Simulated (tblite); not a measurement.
# Run report: CH8AlBOSi, molecular dynamics (part 1 of 2)

System: CH8AlBOSi, SMILES [BH2][AlH][O][SiH2]C.
Method: GFN1-xTB, R-SCC (tblite 0.8.0).

The geometry: force field.

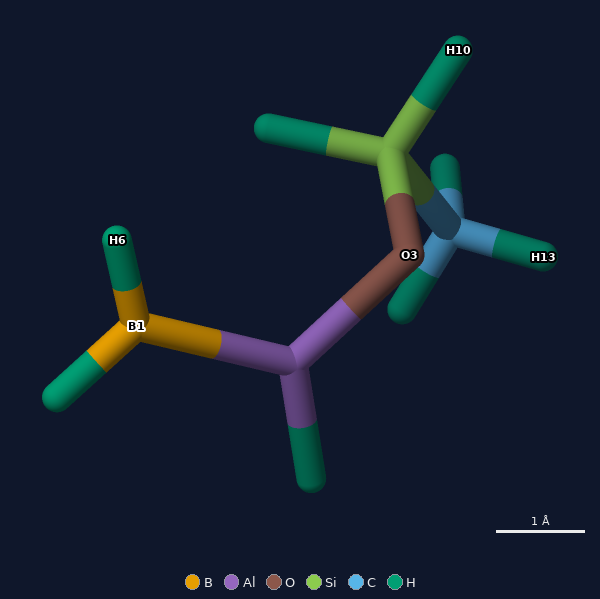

*The input geometry (stick view, seen at a tilt; atoms are numbered from 1 in the order of the input). Sticks mark near contacts.*

### Summary

| quantity | value |
| --- | --- |
| outcome | finished |
| mean temperature over the second half | 432 K |
| trajectory | 21 frames kept, 60 fs |
| potential energy (last step) | −15.728512 hartree |
| largest force (last step) | 4.895 eV/Å |
| dipole moment (last step) | 5.45 D |
| hardware | 1 thread of AMD EPYC (Zen 5), 16 GiB of memory available, shared host |
| wall time | 0.52 s |
| peak memory | 0.11 GiB |

### Notes

Settings noted for this run: time_step. So short a trajectory is not equilibrated.

### Input file (xtb_job.py)
```python
import json
import numpy as np
from ase import Atom, Atoms
from tblite.ase import TBLite
from ase.units import Debye
from ase import units
from ase.md.velocitydistribution import MaxwellBoltzmannDistribution, Stationary, ZeroRotation
from ase.md.verlet import VelocityVerlet

molecule = Atoms([
    Atom("B", (-0.878100, 2.819700, -0.552400)),
    Atom("Al", (-1.279000, 0.976700, 0.199800)),
    Atom("O", (-0.138600, 0.255700, 1.407600)),
    Atom("Si", (1.173900, -0.563400, 0.510300)),
    Atom("C", (0.465500, -2.250200, -0.056000)),
    Atom("H", (0.020100, 3.492300, -0.213500)),
    Atom("H", (-1.640800, 3.328300, -1.355600)),
    Atom("H", (-2.499600, 0.153000, -0.298200)),
    Atom("H", (1.549400, 0.228800, -0.607800)),
    Atom("H", (2.271800, -0.788800, 1.401000)),
    Atom("H", (1.261800, -2.788400, -0.545500)),
    Atom("H", (-0.378400, -2.098400, -0.707300)),
    Atom("H", (0.092300, -2.800000, 0.832500)),
])
start = molecule.get_positions()

molecule.calc = TBLite(method="GFN1-xTB", charge=0, verbosity=0)
MaxwellBoltzmannDistribution(molecule, temperature_K=300, rng=np.random.default_rng(887))
Stationary(molecule)
ZeroRotation(molecule)
dyn = VelocityVerlet(molecule, timestep=1.0 * units.fs, trajectory="md.traj", logfile="-", loginterval=3)
dyn.run(60)
print(f"E: {molecule.get_potential_energy():.6f} eV")
print(f"Dipole: {np.linalg.norm(molecule.get_dipole_moment()) / Debye:.4f} D")
for a, q in zip(molecule, molecule.get_charges()):
    print(f"{a.symbol}{a.index + 1} {q:+.4f}")
print("Final positions (angstrom):")
for a in molecule:
    print(f"{a.symbol:<2} {a.x:12.6f} {a.y:12.6f} {a.z:12.6f}")
json.dump(dict(energy=molecule.get_potential_energy(), forces=molecule.get_forces().tolist(), dipole=molecule.get_dipole_moment().tolist(), charges=molecule.get_charges().tolist(),
               symbols=molecule.get_chemical_symbols(), start=start.tolist(), final=molecule.positions.tolist()), open("results.json", "w"))
```

Run as:
```bash
python xtb_job.py
```

### What the program printed
```
Time[ps]      Etot[eV]     Epot[eV]     Ekin[eV]    T[K]
0.0000        -427.3136    -427.7678       0.4542   270.3
0.0030        -427.3159    -427.7712       0.4553   271.0
0.0060        -427.3130    -427.7051       0.3921   233.4
0.0090        -427.3148    -427.8259       0.5112   304.2
0.0120        -427.3157    -427.9886       0.6729   400.4
0.0150        -427.3170    -428.0231       0.7061   420.2
0.0180        -427.3157    -427.8342       0.5185   308.6
0.0210        -427.3127    -427.6209       0.3082   183.4
0.0240        -427.3147    -427.7441       0.4294   255.5
0.0270        -427.3168    -427.9978       0.6810   405.3
0.0300        -427.3164    -428.0517       0.7353   437.6
0.0330        -427.3136    -427.9602       0.6466   384.8
0.0360        -427.3160    -427.9645       0.6485   385.9
0.0390        -427.3136    -427.9097       0.5961   354.8
0.0420        -427.3152    -427.9697       0.6545   389.5
0.0450        -427.3143    -428.0508       0.7366   438.3
0.0480        -427.3157    -428.1537       0.8380   498.7
0.0510        -427.3152    -428.1852       0.8700   517.7
0.0540        -427.3154    -428.1429       0.8275   492.4
0.0570        -427.3149    -428.0606       0.7457   443.8
0.0600        -427.3142    -427.9946       0.6804   404.9
E: -427.994616 eV
Dipole: 5.4455 D
B1 +0.2087
Al2 +0.4003
O3 -0.4753
Si4 +0.3234
C5 -0.1868
H6 -0.0552
H7 -0.0377
H8 -0.1003
H9 -0.0966
H10 -0.0701
H11 +0.0242
H12 +0.0290
H13 +0.0363
Final positions (angstrom):
B     -1.006701     2.954304    -0.592312
Al    -1.462728     1.126287     0.221705
O      0.133931     0.250235     1.084309
Si     1.250281    -0.699748     0.658586
C      0.505549    -2.321164    -0.075223
H     -1.407009     3.761109     0.266375
H     -0.804876     3.332242    -1.699593
H     -2.698197     0.199658     0.469671
H      2.001693    -0.152365    -0.469255
H      2.189791    -0.973659     1.704607
H      1.144251    -3.088513    -0.554307
H     -0.324948    -2.170148    -0.826994
H     -0.058019    -2.897852     0.685565
```

### Trajectory as extended XYZ (Å, eV, eV/Å), 21 frames, from step=0 to step=60
```
13
Properties=species:S:1:pos:R:3:forces:R:3 step=0 time_fs=0.0 energy=-427.76781 temperature=270.3
B    -0.8781    2.8197   -0.5524   -0.6193  -0.1093  -0.0979
Al   -1.2790    0.9767    0.1998    0.0857  -0.0693   0.4092
O    -0.1386    0.2557    1.4076    1.9855  -1.1414  -2.4114
Si    1.1739   -0.5634    0.5103   -2.7142   0.7800   2.1978
C     0.4655   -2.2502   -0.0560    0.3055   0.8073   1.1614
H     0.0201    3.4923   -0.2135    0.5182   0.5631   0.0141
H    -1.6408    3.3283   -1.3556    0.3024   0.0123   0.1090
H    -2.4996    0.1530   -0.2982   -0.0618  -0.3734   0.2264
H     1.5494    0.2288   -0.6078    0.2187   0.4133  -0.5543
H     2.2718   -0.7888    1.4010    0.1812   0.1049   0.2886
H     1.2618   -2.7884   -0.5455   -0.0135  -0.6681  -0.2927
H    -0.3784   -2.0984   -0.7073   -0.4214  -0.2247  -0.5659
H     0.0923   -2.8000    0.8325    0.2329  -0.0947  -0.4844
13
Properties=species:S:1:pos:R:3:forces:R:3 step=3 time_fs=3.0 energy=-427.77125 temperature=271.0
B    -0.8813    2.8163   -0.5500    0.0022   0.2938   0.3090
Al   -1.2667    0.9808    0.2041    0.1472  -0.0503   0.3744
O    -0.1590    0.2521    1.4002    2.4632  -1.2872  -2.2655
Si    1.1779   -0.5621    0.5099   -2.4260   1.0157   1.6881
C     0.4557   -2.2368   -0.0523    0.3285   0.1599  -0.1988
H    -0.0104    3.5882   -0.1879   -0.2654  -0.0096  -0.3478
H    -1.6900    3.2119   -1.3620    0.3352   0.2951  -0.0367
H    -2.4237    0.1104   -0.2978   -0.2609  -0.3927   0.1119
H     1.5909    0.2105   -0.6562    0.0097   0.1224   0.0523
H     2.2784   -0.8204    1.4090   -0.0242   0.1982   0.1505
H     1.1947   -2.8811   -0.5457   -0.0658   0.0185  -0.0647
H    -0.3909   -2.1214   -0.7622    0.1525  -0.2632   0.4627
H     0.1605   -2.7839    0.8529   -0.3961  -0.1006  -0.2353
13
Properties=species:S:1:pos:R:3:forces:R:3 step=6 time_fs=6.0 energy=-427.70510 temperature=233.4
B    -0.8849    2.8151   -0.5454    0.2610   0.6559   0.4783
Al   -1.2539    0.9847    0.2095   -0.0997  -0.2127   0.2160
O    -0.1660    0.2416    1.3807    2.7344  -1.3003  -1.9358
Si    1.1745   -0.5577    0.5147   -1.8761   1.0985   1.1582
C     0.4485   -2.2225   -0.0497    0.6536  -0.9173  -1.0949
H    -0.0601    3.6843   -0.1905   -0.5960  -0.4730  -0.4777
H    -1.7108    3.1200   -1.3715    0.2761   0.4395  -0.1750
H    -2.3684    0.0356   -0.2871   -0.1797  -0.1618   0.0927
H     1.6332    0.2032   -0.7008   -0.2115  -0.1511   0.6189
H     2.2826   -0.8350    1.4296   -0.2776   0.2795  -0.0563
H     1.1227   -2.9714   -0.5514   -0.0649   0.8140   0.2291
H    -0.3951   -2.1648   -0.7823    0.1278   0.0032   0.8132
H     0.1964   -2.7762    0.8539   -0.7473  -0.0744   0.1334
13
Properties=species:S:1:pos:R:3:forces:R:3 step=9 time_fs=9.0 energy=-427.82593 temperature=304.2
B    -0.8867    2.8189   -0.5371   -0.2239   0.5003   0.1512
Al   -1.2416    0.9879    0.2156   -0.4971  -0.4413   0.0014
O    -0.1584    0.2242    1.3506    2.6697  -1.1104  -1.4457
Si    1.1652   -0.5500    0.5231   -1.5317   0.7619   0.8445
C     0.4458   -2.2144   -0.0537    0.5858  -1.3017   0.1061
H    -0.1562    3.7441   -0.2317   -0.1708  -0.2678  -0.2124
H    -1.7076    3.0644   -1.3950    0.2495   0.3545  -0.1687
H    -2.3279   -0.0522   -0.2680    0.0079   0.1961   0.1217
H     1.6586    0.1850   -0.6959   -0.2430  -0.0990   0.6139
H     2.2647   -0.8262    1.4468   -0.2552   0.2506  -0.0431
H     1.0500   -2.9991   -0.5409    0.6019   0.5309  -0.0090
H    -0.3941   -2.2074   -0.7399   -0.6806   0.3650   0.1209
H     0.1720   -2.7725    0.8619   -0.5124   0.2611  -0.0810
13
Properties=species:S:1:pos:R:3:forces:R:3 step=12 time_fs=12.0 energy=-427.98863 temperature=400.4
B    -0.8906    2.8264   -0.5278   -0.9029  -0.0516  -0.3500
Al   -1.2308    0.9898    0.2218   -0.7937  -0.5534  -0.1526
O    -0.1364    0.2008    1.3129    2.0064  -0.5903  -0.7408
Si    1.1511   -0.5401    0.5342   -1.1829  -0.0261   0.6146
C     0.4467   -2.2152   -0.0573   -0.4814  -0.7612   0.8315
H    -0.2649    3.7846   -0.2899    0.5249   0.4059   0.2187
H    -1.6831    3.0385   -1.4326    0.1995   0.1255  -0.0982
H    -2.2874   -0.1238   -0.2388    0.0856   0.4645   0.1184
H     1.6645    0.1602   -0.6418   -0.0436   0.2320   0.0469
H     2.2266   -0.7966    1.4618    0.0211   0.1118   0.1767
H     1.0273   -2.9845   -0.5323    0.9470  -0.1494  -0.3326
H    -0.4438   -2.2200   -0.6835   -0.3844   0.5062  -0.1501
H     0.1053   -2.7485    0.8639    0.0045   0.2862  -0.1825
13
Properties=species:S:1:pos:R:3:forces:R:3 step=15 time_fs=15.0 energy=-428.02310 temperature=420.2
B    -0.9011    2.8342   -0.5211   -0.7469   0.2736  -0.4981
Al   -1.2225    0.9898    0.2275   -0.8700  -0.4667  -0.1837
O    -0.1041    0.1744    1.2712    0.3575   0.4535   0.3443
Si    1.1336   -0.5303    0.5471    0.0848  -1.2276   0.0711
C     0.4445   -2.2217   -0.0558   -1.0183  -0.5183   0.0376
H    -0.3341    3.8529   -0.3315    0.4632   0.1377   0.3614
H    -1.6417    3.0235   -1.4790    0.1106  -0.0783  -0.0617
H    -2.2407   -0.1567   -0.1997   -0.0132   0.5195   0.0565
H     1.6673    0.1552   -0.5841    0.2093   0.5135  -0.5431
H     2.1898   -0.7574    1.4912    0.2117  -0.0256   0.2814
H     1.0764   -2.9739   -0.5463    0.0017   0.2377   0.0786
H    -0.5199   -2.1910   -0.6376    0.8276   0.3442  -0.0695
H     0.0379   -2.7032    0.8532    0.3820  -0.1633   0.1253
13
Properties=species:S:1:pos:R:3:forces:R:3 step=18 time_fs=18.0 energy=-427.83425 temperature=308.6
B    -0.9174    2.8443   -0.5182   -0.2251   0.9656  -0.4309
Al   -1.2170    0.9885    0.2326   -0.7249  -0.0988  -0.1226
O    -0.0702    0.1508    1.2316   -2.3573   2.0682   1.8714
Si    1.1168   -0.5244    0.5600    3.0162  -2.5067  -1.3918
C     0.4356   -2.2318   -0.0535   -0.3104   0.0677  -0.0246
H    -0.3656    3.9296   -0.3431    0.0252  -0.6607   0.3121
H    -1.5905    3.0027   -1.5308    0.0604  -0.1465  -0.0302
H    -2.1963   -0.1467   -0.1561   -0.2824   0.2994  -0.0640
H     1.6854    0.1903   -0.5669    0.1016   0.2333  -0.2834
H     2.1690   -0.7197    1.5424    0.0913  -0.0770   0.0299
H     1.1279   -2.9457   -0.5553   -0.6965   0.3157   0.3104
H    -0.5337   -2.1331   -0.6014    0.7989   0.0752  -0.4716
H     0.0017   -2.6715    0.8524    0.5031  -0.5354   0.2953
13
Properties=species:S:1:pos:R:3:forces:R:3 step=21 time_fs=21.0 energy=-427.62090 temperature=183.4
B    -0.9357    2.8616   -0.5188   -0.0509   0.7448  -0.3744
Al   -1.2138    0.9869    0.2373   -0.5299   0.4960  -0.0833
O    -0.0490    0.1383    1.2021   -4.6399   3.4097   3.0915
Si    1.1093   -0.5261    0.5686    5.7104  -3.3429  -2.6724
C     0.4244   -2.2412   -0.0507    0.3194   0.8856   1.1306
H    -0.3928    3.9547   -0.3278   -0.1008  -0.7020   0.2598
H    -1.5337    2.9701   -1.5849    0.0643  -0.0837   0.0317
H    -2.1767   -0.1121   -0.1181   -0.6096  -0.0806  -0.1950
H     1.7113    0.2444   -0.5727   -0.1469  -0.2450   0.2375
H     2.1559   -0.6886    1.5958   -0.0599  -0.1049  -0.2717
H     1.1278   -2.8964   -0.5425   -0.1858  -0.4667  -0.1736
H    -0.4859   -2.0677   -0.6059   -0.1887  -0.0737  -0.8495
H     0.0077   -2.6824    0.8726    0.4183  -0.4366  -0.1313
13
Properties=species:S:1:pos:R:3:forces:R:3 step=24 time_fs=24.0 energy=-427.74409 temperature=255.5
B    -0.9547    2.8844   -0.5225   -0.2555  -0.3688  -0.4146
Al   -1.2123    0.9868    0.2417   -0.7009   0.8881  -0.2132
O    -0.0517    0.1435    1.1887   -3.9753   3.0009   2.8087
Si    1.1187   -0.5378    0.5694    5.1860  -2.7248  -2.2659
C     0.4151   -2.2445   -0.0406    0.3158   1.0732   0.8139
H    -0.4262    3.9249   -0.2897    0.1343   0.0779   0.2746
H    -1.4713    2.9309   -1.6361    0.0930   0.0718   0.1124
H    -2.2077   -0.0825   -0.0962   -0.6430  -0.1855  -0.2090
H     1.7260    0.2791   -0.5607   -0.2058  -0.4754   0.3632
H     2.1390   -0.6666    1.6276   -0.0195  -0.1606  -0.3131
H     1.1109   -2.8834   -0.5431    0.1649  -0.6570  -0.3805
H    -0.4452   -2.0098   -0.6756   -0.0670  -0.3555  -0.1358
H     0.0472   -2.7301    0.8824   -0.0269  -0.1844  -0.4408
13
Properties=species:S:1:pos:R:3:forces:R:3 step=27 time_fs=27.0 energy=-427.99777 temperature=405.3
B    -0.9757    2.9043   -0.5295   -0.3125  -1.1826  -0.3825
Al   -1.2133    0.9895    0.2454   -1.3506   0.9127  -0.5030
O    -0.0750    0.1645    1.1901   -1.1441   1.2524   1.5738
Si    1.1435   -0.5577    0.5634    2.1973  -1.2145  -0.7126
C     0.4086   -2.2407   -0.0255    0.9862   0.2400  -0.9973
H    -0.4487    3.9003   -0.2280    0.2453   0.5812   0.2401
H    -1.4009    2.8982   -1.6780    0.0996   0.2738   0.1342
H    -2.2911   -0.0663   -0.0913   -0.2579   0.0867  -0.0895
H     1.7245    0.2751   -0.5204   -0.0288  -0.3478   0.0280
H     2.1215   -0.6586    1.6344    0.1809  -0.2233  -0.0743
H     1.1012   -2.9187   -0.5702   -0.3437   0.2493   0.2091
H    -0.4095   -1.9821   -0.7557    0.2646  -0.5651   0.7893
H     0.0839   -2.7948    0.8582   -0.5364  -0.0631  -0.2152
```
